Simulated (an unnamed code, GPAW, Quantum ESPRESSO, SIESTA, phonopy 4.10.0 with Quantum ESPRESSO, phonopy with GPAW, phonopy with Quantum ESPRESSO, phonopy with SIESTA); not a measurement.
# ScBiSe3 (Pm-3m): frozen phonons in the unit cell

Wanted: relaxed cell and Γ modes of ScBiSe3 (Pm-3m), from more than one program.

Program: Quantum ESPRESSO 7.5. Level of theory: DFT PBE, plane waves, GBRV ultrasoft pseudopotentials (first level). Results are calculated unless marked as measured.

The structure was built from a prototype and need not be the compound's stable phase.

## 1. Set-up

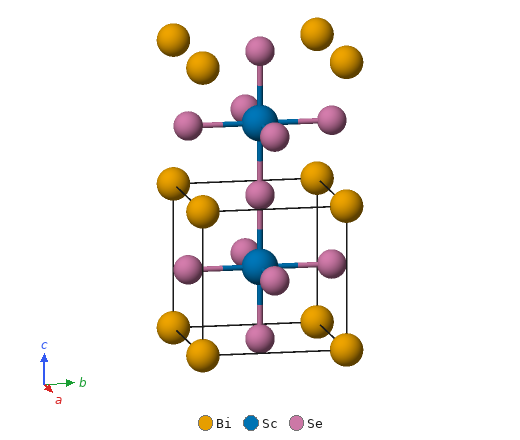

The starting structure, seen slightly off an axis (bismuth orange, scandium blue, selenium pink). 1×1×2 cells are drawn. Some periodic images of atoms are drawn too.

## 2. A first look

A cheap run with smearing and empty bands tells whether the crystal has a gap, which sets the smearing width and the k meshes later on.

This step: DFT PBE, scalar-relativistic, plane waves, PAW; PAW set soft_1 (unnamed code).

input.yaml reads:

```yaml
crystal:
  lattice:
    - [5.2962, 0.0, 0.0]
    - [0.0, 5.2962, 0.0]
    - [0.0, 0.0, 5.2962]
  atoms:
    - { symbol: Bi, position: [0.0, 0.0, 0.0] }
    - { symbol: Sc, position: [0.5, 0.5, 0.5] }
    - { symbol: Se, position: [0.5, 0.5, 0.0] }
    - { symbol: Se, position: [0.5, 0.0, 0.5] }
    - { symbol: Se, position: [0.0, 0.5, 0.5] }
kpoints:
  mp_grid: { grid: [4, 4, 4] }
hamiltonian:
  xc: pbe
  pseudopotentials: { kind: paw, paw: { folder: soft_1 } }
scf:
  occupations: { method: gaussian, width: 0.1 }
output:
  forces: true
  stress: true
  eigenvalues: true
```

The run is started by

```sh
dft run input.yaml --threads 4 --pin off --max-ram 9216MiB --backend cpu --events-out ev --progress --plain --runs-dir out
```

Numbers of over 12 decimals in the logs are rounded to 6 here.

Log:

```text
Engine: dft, aarch64-unknown-linux-gnu
Pseudopotentials: kind: paw
Pseudopotential: Bi, paw, valence charge 15, recommended cutoff 420 eV (normal), soft_1/Bi.paw
Pseudopotential: Sc, paw, valence charge 11, recommended cutoff 420 eV (normal), soft_1/Sc.paw
Pseudopotential: Se, paw, valence charge 16, recommended cutoff 420 eV (normal), soft_1/Se.paw
Functional definition: PBE
  parameter kappa = 0.804
  parameter beta = 0.066725
  exchange = pbe_x(kappa = kappa, mu = beta*pi^2/3)
  correlation = pbe_c(beta = beta)
Crystal: 5 atoms, lattice volume = 148.557 Å³
Basis set: ecut = 420 eV, 2945 PW (Γ), exchange–correlation on 72×72×72 points (8 copies of the dense FFT grid, shifted against one another)
Bands: 45, of which v1, the nominal top of the filled ones, is band 37 counted from 1 (36 counted from 0)
Symmetry: 48 space group operations
Space group: Pm-3m (ITA 221), of the structure as read, at distance tolerance 5.3e-5 Å
[...]
--- Forces (eV/Å), atoms counted from 1 ---
  atom   1  Bi    -0.00000000    -0.00000000     0.00000000
  atom   2  Sc     0.00000000     0.00000000     0.00000000
  atom   3  Se    -0.00000000    -0.00000000    -0.00000000
  atom   4  Se    -0.00000000     0.00000000     0.00000000
  atom   5  Se     0.00000000     0.00000000     0.00000000
  max |Σ_I F_I| component: 7.89e-30 eV/Å
--- Stress (GPa, compression-positive) ---
       -4.200681      -0.000000       0.000000
        0.000000      -4.200681      -0.000000
        0.000000      -0.000000      -4.200681
  P = ⅓ Tr σ = -4.2007 GPa (-42.007 kbar)
--- Band table (eV; the first three rows and the last of 10) ---
  k-point 0: bands = [... 33 lower, 6.0073, 6.0916, 6.0916, 6.0916, 8.3281, 8.3281, 8.3281, 8.5120, ... 3 higher]
  k-point 1: bands = [... 33 lower, 5.4365, 5.7837, 6.2107, 6.2107, 7.3737, 8.0328, 8.0328, 8.3558, ... 3 higher]
  k-point 2: bands = [... 33 lower, 5.3680, 5.5882, 6.2963, 6.4432, 6.4432, 7.5614, 7.5614, 8.3843, ... 3 higher]
  k-point 9: bands = [... 33 lower, 4.4541, 7.1365, 7.1365, 7.1365, 8.0488, 8.0488, 8.0488, 10.3908, ... 3 higher]
[key lines of the parts left out:]
SCF converged after 9 iterations
Free energy (F): -30944.709786 eV
Fermi energy:    6.718293 eV
```

The job ended after 1.2 s (4 threads of Arm Neoverse V2, shared host; peak memory 0.49 GiB; 4.3 s of CPU time).

Numbers from this step:

| Item | Value |
| --- | --- |
| pressure | -4.201 GPa |
| volume per atom | 29.71 Å³ |
| gap on the k-mesh | 0 eV |

No gap opens on this mesh, so smearing is kept; the start stands at -4.2 GPa.

## 3. The level's own cell, Quantum ESPRESSO PBE

A level has its own equilibrium cell, which is sought here; levels that aren't relaxed below take the first one's cell. Plane waves with GBRV ultrasoft potentials: the basis doesn't move with the atoms and converges with the cutoff.

This step: DFT PBE, plane waves, GBRV ultrasoft pseudopotentials (Quantum ESPRESSO 7.5).

relax.py reads:

```python
import os
import numpy as np
from ase.io import read, write
from ase.calculators.espresso import Espresso, EspressoProfile
from ase.constraints import FixSymmetry
from ase.optimize import BFGS
from ase.filters import FrechetCellFilter

def calculator(label):
    return Espresso(profile=EspressoProfile(command='mpirun -n 4 pw.x -nk 4', pseudo_dir=os.path.abspath('pseudo')), directory=label,
                    pseudopotentials={'Bi': 'Bi.upf', 'Sc': 'Sc.upf', 'Se': 'Se.upf'}, kpts=(8, 8, 8),
                    input_data=dict(ecutwfc=54.0, ecutrho=324.0, occupations='smearing', smearing='fd', degauss=0.00735, conv_thr=1e-10,
                                    mixing_beta=0.7, electron_maxstep=200, tprnfor=True, tstress=True, disk_io='none'))

atoms = read('POSCAR')
atoms.set_constraint(FixSymmetry(atoms, symprec=1e-3))
atoms.calc = calculator('relax')
opt = BFGS(FrechetCellFilter(atoms), trajectory='relax.traj')
if not opt.run(fmax=0.002, steps=80):
    raise RuntimeError('relaxation not converged')
print('cell', atoms.cell.cellpar().round(4), 'volume per atom', round(atoms.get_volume() / len(atoms), 4))
```

POSCAR reads:

```
Bi Sc Se
 1.0000000000000000
     5.2961999999999998    0.0000000000000000    0.0000000000000000
     0.0000000000000000    5.2961999999999998    0.0000000000000000
     0.0000000000000000    0.0000000000000000    5.2961999999999998
 Bi  Sc  Se 
   1   1   3
Direct
  0.0000000000000000  0.0000000000000000  0.0000000000000000
  0.4999999999999999  0.4999999999999999  0.4999999999999999
  0.4999999999999999  0.4999999999999999  0.0000000000000000
  0.4999999999999999  0.0000000000000000  0.4999999999999999
  0.0000000000000000  0.4999999999999999  0.4999999999999999
```

The run is started by

```sh
python relax.py
```

Log:

```text
[clock times left out]
Step          Energy          fmax
BFGS:    0    -5586.206715        0.739063
BFGS:    1    -5586.229197        0.691783
BFGS:    2    -5586.371129        0.098041
BFGS:    3    -5586.373980        0.010147
BFGS:    4    -5586.373977        0.000225
cell [ 5.1421  5.1421  5.1421 90.     90.     90.    ] volume per atom 27.1923
```

Step by step:

```
step  energy less that of the first step (eV)  volume (Å³)
   1                                   0.0000       148.56
   2                                  -0.0225       147.62
   3                                  -0.1644       134.55
   4                                  -0.1673       136.11
   5                                  -0.1673       135.96
```

| conventional cell, symmetrised | before | after | change |
| --- | --- | --- | --- |
| a (Å) | 5.296 | 5.142 | -2.9 % |
| b (Å) | 5.296 | 5.142 | -2.9 % |
| c (Å) | 5.296 | 5.142 | -2.9 % |
| volume (Å³/atom) | 29.71 | 27.19 | -8.5 % |

Final coordinates:

```xyz
5
Lattice="5.1421 0.0000 0.0000 0.0000 5.1421 0.0000 0.0000 0.0000 5.1421" Properties=species:S:1:pos:R:3 pbc="T T T"
Bi    0.0000    0.0000    0.0000
Sc    2.5710    2.5710    2.5710
Se    2.5710    2.5710    0.0000
Se    2.5710    0.0000    2.5710
Se    0.0000    2.5710    2.5710
```

Worked out from the results:

```yaml
volume_per_atom: 27.19 Å³
```

The cutoff is raised for this step, since the stress converges more slowly than the forces and a low one would shrink the cell.

## 4. Forces on displaced atoms, Quantum ESPRESSO PBE (own cell)

At the zone centre all cells move alike, so single atoms of the unit cell are moved, by 0.01 Å along the few directions that symmetry leaves unlike.

forces.py reads:

```python
import os
import numpy as np
from ase.io import read, write
from ase.calculators.espresso import Espresso, EspressoProfile
from glob import glob

def calculator(label):
    return Espresso(profile=EspressoProfile(command='mpirun -n 4 pw.x -nk 4', pseudo_dir=os.path.abspath('pseudo')), directory=label,
                    pseudopotentials={'Bi': 'Bi.upf', 'Sc': 'Sc.upf', 'Se': 'Se.upf'}, kpts=(8, 8, 8),
                    input_data=dict(ecutwfc=40.0, ecutrho=240.0, occupations='smearing', smearing='fd', degauss=0.00735, conv_thr=1e-10,
                                    mixing_beta=0.7, electron_maxstep=200, tprnfor=True, tstress=False, disk_io='none'))

forces = []
for name in sorted(glob('POSCAR-*')):
    atoms = read(name, format='vasp')
    atoms.calc = calculator(name.replace('POSCAR', 'disp'))
    forces.append(atoms.get_forces())
    print(name, 'energy', round(atoms.get_potential_energy(), 6), 'eV  largest force', round(float(abs(forces[-1]).max()), 5), 'eV/A', flush=True)
np.save('forces.npy', np.array(forces))
```

POSCAR reads:

```
Bi Sc Se
 1.0000000000000000
     5.1420773999999998    0.0000000000000000    0.0000000000000000
     0.0000000000000000    5.1420773999999998    0.0000000000000000
     0.0000000000000000    0.0000000000000000    5.1420773999999998
 Bi  Sc  Se 
   1   1   3
Direct
  0.0000000000000000  0.0000000000000000  0.0000000000000000
  0.5000000000000000  0.5000000000000000  0.5000000000000000
  0.5000000000000000  0.5000000000000000  0.0000000000000000
  0.5000000000000000  0.0000000000000000  0.5000000000000000
  0.0000000000000000  0.5000000000000000  0.5000000000000000
```

displace.py reads:

```python
import phonopy
from phonopy.interface.calculator import read_crystal_structure, write_supercells_with_displacements

cell, info = read_crystal_structure('POSCAR', interface_mode='vasp')
ph = phonopy.Phonopy(cell, supercell_matrix=[1, 1, 1], primitive_matrix='P')
ph.generate_displacements(distance=0.01)
write_supercells_with_displacements('vasp', ph.supercell, ph.supercells_with_displacements)
ph.save('phonopy_disp.yaml')
print(len(ph.supercells_with_displacements), 'displaced supercells of', len(ph.supercell), 'atoms')
```

The run is started by

```sh
python displace.py
python forces.py
```

Log:

```text
POSCAR-001 energy -5586.349015 eV  largest force 0.03633 eV/A
POSCAR-002 energy -5586.348498 eV  largest force 0.09149 eV/A
POSCAR-003 energy -5586.348584 eV  largest force 0.08451 eV/A
```

The largest force components lie between 0.036 and 0.091 eV/Å. The forces are taken at 40 Ry, well under the cutoff of the relaxation, so they carry a larger basis error.

## 5. From forces to phonons, Quantum ESPRESSO PBE (own cell)

Forces over shifts give the constants, symmetry fills in the rest, and the drift of the forces is removed so that the acoustic modes vanish at Γ.

phonons.py reads:

```python
import numpy as np
import phonopy

ph = phonopy.load('phonopy_disp.yaml', produce_fc=False, is_nac=False)
f = np.load('forces.npy')
ph.forces = f - f.mean(axis=1, keepdims=True)
ph.produce_force_constants()
ph.symmetrize_force_constants()
ph.run_qpoints([[0, 0, 0]])
print('THz', np.round(ph.qpoints.frequencies[0], 3))
ph.set_irreps([0, 0, 0], degeneracy_tolerance=0.05)
ph.show_irreps()
```

The run is started by

```sh
python phonons.py
```

Log:

```text
THz [-3.13  -3.13  -3.13  -2.824 -2.824 -2.824 -1.085 -1.085 -1.085 -0.
  0.     0.     8.684  8.684  8.684]

-------------------------------
  Irreducible representations
-------------------------------
q-point: [0. 0. 0.]
Point group: m-3m
Point group at q-point: m-3m

Original rotation matrices:

     1         2         3         4         5         6
 --------  --------  --------  --------  --------  --------
  1  0  0  -1  0  0   0 -1  0   0  1  0  -1  0  0   1  0  0
  0  1  0   0 -1  0   1  0  0  -1  0  0   0 -1  0   0  1  0
  0  0  1   0  0 -1   0  0  1   0  0 -1   0  0  1   0  0 -1

     7         8         9        10        11        12
 --------  --------  --------  --------  --------  --------
  0  1  0   0 -1  0   1  0  0  -1  0  0   0 -1  0   0  1  0
 -1  0  0   1  0  0   0 -1  0   0  1  0  -1  0  0   1  0  0
  0  0  1   0  0 -1   0  0 -1   0  0  1   0  0 -1   0  0  1

    13        14        15        16        17        18
 --------  --------  --------  --------  --------  --------
 -1  0  0   1  0  0   0  1  0   0 -1  0   0  0  1   0  0 -1
  0  1  0   0 -1  0   1  0  0  -1  0  0   1  0  0  -1  0  0
  0  0 -1   0  0  1   0  0 -1   0  0  1   0  1  0   0 -1  0

    19        20        21        22        23        24
 --------  --------  --------  --------  --------  --------
  0  0  1   0  0 -1   0  0  1   0  0 -1   0  0  1   0  0 -1
  0 -1  0   0  1  0  -1  0  0   1  0  0   0  1  0   0 -1  0
  1  0  0  -1  0  0   0 -1  0   0  1  0  -1  0  0   1  0  0

    25        26        27        28        29        30
 --------  --------  --------  --------  --------  --------
  0  0 -1   0  0  1   0  0 -1   0  0  1   0  0 -1   0  0  1
  1  0  0  -1  0  0   0 -1  0   0  1  0  -1  0  0   1  0  0
  0 -1  0   0  1  0  -1  0  0   1  0  0   0  1  0   0 -1  0

    31        32        33        34        35        36
 --------  --------  --------  --------  --------  --------
  0  0 -1   0  0  1   0  1  0   0 -1  0   1  0  0  -1  0  0
[...]
37        38        39        40        41        42
 --------  --------  --------  --------  --------  --------
[...]
43        44        45        46        47        48
 --------  --------  --------  --------  --------  --------
[...]
Transformation matrix:

 1.000  0.000  0.000
 0.000  1.000  0.000
 0.000  0.000  1.000

Rotation matrices after transformation matrix:

     E         i        C4        S4       C4^2       sgh
 --------  --------  --------  --------  --------  --------
[...]
C4        S4       C4^2       sgh       C2        sgd
 --------  --------  --------  --------  --------  --------
[...]
C4^2       sgh       C2        sgd       C3        S6
 --------  --------  --------  --------  --------  --------
[...]
C2        sgd       C3        S6        C4        S4
 --------  --------  --------  --------  --------  --------
[...]
C3        S6        C2        sgd       C3        S6
 --------  --------  --------  --------  --------  --------
[...]
C4        S4        C3        S6        C4        S4
 --------  --------  --------  --------  --------  --------
[...]
0  1  0   0 -1  0   0  0  1   0  0 -1   0  0  1   0  0 -1
  1  0  0  -1  0  0   1  0  0  -1  0  0   0 -1  0   0  1  0

    C3        S6        C2        sgd       C3        S6
 --------  --------  --------  --------  --------  --------
  0 -1  0   0  1  0  -1  0  0   1  0  0   0 -1  0   0  1  0
  0  0  1   0  0 -1   0  0  1   0  0 -1   0  0 -1   0  0  1
 -1  0  0   1  0  0   0  1  0   0 -1  0   1  0  0  -1  0  0

    C2        sgd       C3        S6        C4        S4
 --------  --------  --------  --------  --------  --------
 -1  0  0   1  0  0   0  1  0   0 -1  0   1  0  0  -1  0  0
  0  0 -1   0  0  1   0  0 -1   0  0  1   0  0 -1   0  0  1
  0 -1  0   0  1  0  -1  0  0   1  0  0   0  1  0   0 -1  0

Character table:

  1 (  -3.130): T1u
    ( 3,   0.0) ( 3, 180.0) ( 1,   0.0) ( 1, 180.0) ( 1, 180.0) ( 1,   0.0)
    ( 1,   0.0) ( 1, 180.0) ( 1, 180.0) ( 1,   0.0) ( 1, 180.0) ( 1,   0.0)
    ( 1, 180.0) ( 1,   0.0) ( 1, 180.0) ( 1,   0.0) ( 0,   0.0) ( 0,   0.0)
    ( 1, 180.0) ( 1,   0.0) ( 0,   0.0) ( 0,   0.0) ( 1,   0.0) ( 1, 180.0)
    ( 0,   0.0) ( 0,   0.0) ( 1, 180.0) ( 1,   0.0) ( 0,   0.0) ( 0,   0.0)
    ( 1,   0.0) ( 1, 180.0) ( 0,   0.0) ( 0,   0.0) ( 1,   0.0) ( 1, 180.0)
    ( 0,   0.0) ( 0,   0.0) ( 1, 180.0) ( 1,   0.0) ( 0,   0.0) ( 0,   0.0)
    ( 1, 180.0) ( 1,   0.0) ( 0,   0.0) ( 0,   0.0) ( 1,   0.0) ( 1, 180.0)

  4 (  -2.824): T2u
    ( 3,   0.0) ( 3, 180.0) ( 1, 180.0) ( 1,   0.0) ( 1, 180.0) ( 1,   0.0)
    ( 1, 180.0) ( 1,   0.0) ( 1, 180.0) ( 1,   0.0) ( 1,   0.0) ( 1, 180.0)
    ( 1, 180.0) ( 1,   0.0) ( 1,   0.0) ( 1, 180.0) ( 0,   0.0) ( 0,   0.0)
    ( 1,   0.0) ( 1, 180.0) ( 0,   0.0) ( 0,   0.0) ( 1, 180.0) ( 1,   0.0)
    ( 0,   0.0) ( 0,   0.0) ( 1,   0.0) ( 1, 180.0) ( 0,   0.0) ( 0,   0.0)
    ( 1, 180.0) ( 1,   0.0) ( 0,   0.0) ( 0,   0.0) ( 1, 180.0) ( 1,   0.0)
    ( 0,   0.0) ( 0,   0.0) ( 1,   0.0) ( 1, 180.0) ( 0,   0.0) ( 0,   0.0)
    ( 1,   0.0) ( 1, 180.0) ( 0,   0.0) ( 0,   0.0) ( 1, 180.0) ( 1,   0.0)

  7 (  -1.085): T1u
[...]
10 (   0.000): T1u
[...]
13 (   8.684): T1u
    ( 3,   0.0) ( 3, 180.0) ( 1,   0.0) ( 1, 180.0) ( 1, 180.0) ( 1,   0.0)
    ( 1,   0.0) ( 1, 180.0) ( 1, 180.0) ( 1,   0.0) ( 1, 180.0) ( 1,   0.0)
    ( 1, 180.0) ( 1,   0.0) ( 1, 180.0) ( 1,   0.0) ( 0,   0.0) ( 0,   0.0)
    ( 1, 180.0) ( 1,   0.0) ( 0,   0.0) ( 0,   0.0) ( 1,   0.0) ( 1, 180.0)
    ( 0,   0.0) ( 0,   0.0) ( 1, 180.0) ( 1,   0.0) ( 0,   0.0) ( 0,   0.0)
    ( 1,   0.0) ( 1, 180.0) ( 0,   0.0) ( 0,   0.0) ( 1,   0.0) ( 1, 180.0)
    ( 0,   0.0) ( 0,   0.0) ( 1, 180.0) ( 1,   0.0) ( 0,   0.0) ( 0,   0.0)
    ( 1, 180.0) ( 1,   0.0) ( 0,   0.0) ( 0,   0.0) ( 1,   0.0) ( 1, 180.0)
```

Worked out from the results:

* highest optical zone-centre mode (no LO-TO term): 289.7 cm⁻¹
* lowest optical zone-centre mode: -104.4 cm⁻¹

No LO-TO term; unit eigenvectors of the mass-weighted matrix. Modes at Γ, with each element's share of the kinetic energy (negative means imaginary):

```csv
mode,frequency (cm⁻¹),symmetry,Bi %,Sc %,Se %
1,-104.4,T1u,41,1,58
2,-104.4,T1u,41,1,58
3,-104.4,T1u,41,1,58
4,-94.2,T2u,0,0,100
5,-94.2,T2u,0,0,100
6,-94.2,T2u,0,0,100
7,-36.2,T1u,16,41,43
8,-36.2,T1u,16,41,43
9,-36.2,T1u,16,41,43
10,0.0,T1u,43,9,48
11,0.0,T1u,43,9,48
12,0.0,T1u,43,9,48
13,289.7,T1u,0,49,51
14,289.7,T1u,0,49,51
15,289.7,T1u,0,49,51
```

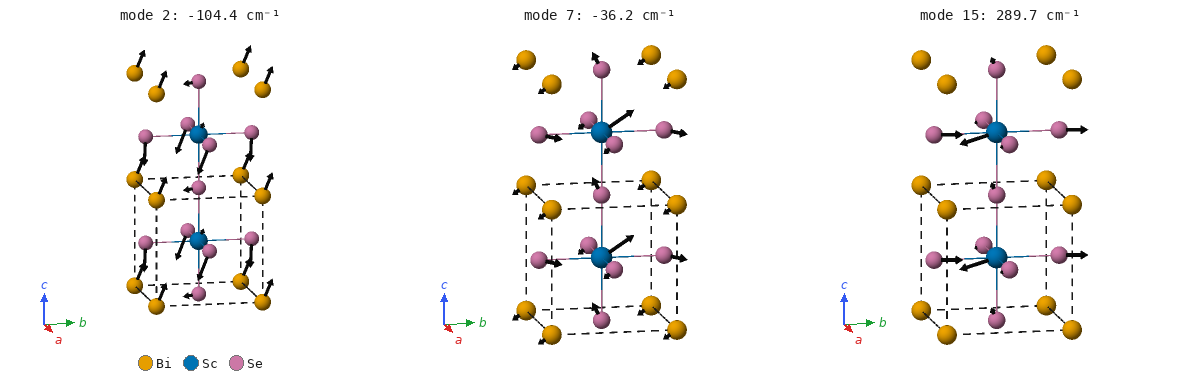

Displacement patterns of modes 2, 7 and 15 at Γ; arrows are exaggerated. 1×1×2 cells are drawn. Some periodic images of atoms are drawn too.

The lowest optical mode at Γ is imaginary, 104i cm⁻¹.

## 6. The level's own cell, GPAW PBE

A level has its own equilibrium cell, which is sought here; levels that aren't relaxed below take the first one's cell. Plane waves don't move with the atoms and converge with the cutoff; the PAW setups add fixed atomic parts.

This step: DFT PBE, scalar-relativistic, plane waves, GPAW PAW setups (GPAW 26.7.0).

relax.py reads:

```python
import os
import numpy as np
from ase.io import read, write
from gpaw import GPAW, PW, FermiDirac
from ase.constraints import FixSymmetry
from ase.optimize import BFGS
from ase.filters import FrechetCellFilter

def calculator(label):
    return GPAW(mode=PW(650), xc='PBE', kpts={'size': (8, 8, 8), 'gamma': True}, occupations=FermiDirac(0.1),
                convergence={'forces': 1e-4, 'density': 1e-7}, maxiter=200, txt=label + '.txt')

atoms = read('POSCAR')
atoms.set_constraint(FixSymmetry(atoms, symprec=1e-3))
atoms.calc = calculator('relax')
opt = BFGS(FrechetCellFilter(atoms), trajectory='relax.traj')
if not opt.run(fmax=0.002, steps=80):
    raise RuntimeError('relaxation not converged')
print('cell', atoms.cell.cellpar().round(4), 'volume per atom', round(atoms.get_volume() / len(atoms), 4))
```

POSCAR is that of step 4.

The run is started by

```sh
mpirun -n 4 gpaw python relax.py
```

Log:

```text
[clock times left out]
Step          Energy          fmax
BFGS:    0      -22.354794        0.002351
BFGS:    1      -22.354794        0.002160
BFGS:    2      -22.354795        0.000037
cell [ 5.1417  5.1417  5.1417 90.     90.     90.    ] volume per atom 27.1855
cell [ 5.1417  5.1417  5.1417 90.     90.     90.    ] volume per atom 27.1855
cell [ 5.1417  5.1417  5.1417 90.     90.     90.    ] volume per atom 27.1855
cell [ 5.1417  5.1417  5.1417 90.     90.     90.    ] volume per atom 27.1855
```

Little changed from the start: no atom moved by 0.005 Å and no cell edge by 0.1 %.

Its volume is that of the first level within 0.05 %. The cutoff is raised for this step, since the stress converges more slowly than the forces and a low one would shrink the cell.

## 7. Displaced cells, GPAW PBE (own cell)

forces.py reads:

```python
import os
import numpy as np
from ase.io import read, write
from gpaw import GPAW, PW, FermiDirac
from glob import glob
from ase.parallel import parprint, world

def calculator(label):
    return GPAW(mode=PW(500), xc='PBE', kpts={'size': (8, 8, 8), 'gamma': True}, occupations=FermiDirac(0.1),
                convergence={'forces': 1e-4, 'density': 1e-7}, maxiter=200, txt=label + '.txt')

forces = []
for name in sorted(glob('POSCAR-*')):
    atoms = read(name, format='vasp')
    atoms.calc = calculator(name.replace('POSCAR', 'disp'))
    forces.append(atoms.get_forces())
    parprint(name, 'energy', round(atoms.get_potential_energy(), 6), 'eV  largest force', round(float(abs(forces[-1]).max()), 5), 'eV/A', flush=True)
if world.rank == 0:
    np.save('forces.npy', np.array(forces))
```

POSCAR reads:

```
Bi Sc Se
 1.0000000000000000
     5.1416513000000013    0.0000000000000000    0.0000000000000000
     0.0000000000000000    5.1416513000000013    0.0000000000000000
     0.0000000000000000    0.0000000000000000    5.1416513000000013
 Bi  Sc  Se 
   1   1   3
Direct
  0.0000000000000000  0.0000000000000000  0.0000000000000000
  0.4999999999999999  0.4999999999999999  0.4999999999999999
  0.4999999999999999  0.4999999999999999  0.0000000000000000
  0.4999999999999999  0.0000000000000000  0.4999999999999999
  0.0000000000000000  0.4999999999999999  0.4999999999999999
```

displace.py is that of step 4.

The run is started by

```sh
python displace.py
mpirun -n 4 gpaw python forces.py
```

Log:

```text
POSCAR-001 energy -22.283912 eV  largest force 0.0361 eV/A
POSCAR-002 energy -22.283394 eV  largest force 0.09171 eV/A
POSCAR-003 energy -22.283486 eV  largest force 0.08465 eV/A
```

Numbers from this step:

```
net force left over, by displaced cell : 1.00e-5, 1.00e-5, 1.00e-5 eV/Å
```

The largest force components lie between 0.036 and 0.092 eV/Å.

(Continued in part 2 of 2.)

[Host names and launcher messages were left out of these logs when they were recorded.]

[Logs are printed without paths, hosts, clocks, repeated set-up lines and the standing remarks that a program may print on its own settings, such as how far it seeks lower states.]

[Hosts, paths, dates, database ids (printed as entryN), source tags and the programs' standing remarks are cut or masked in the printed files.]
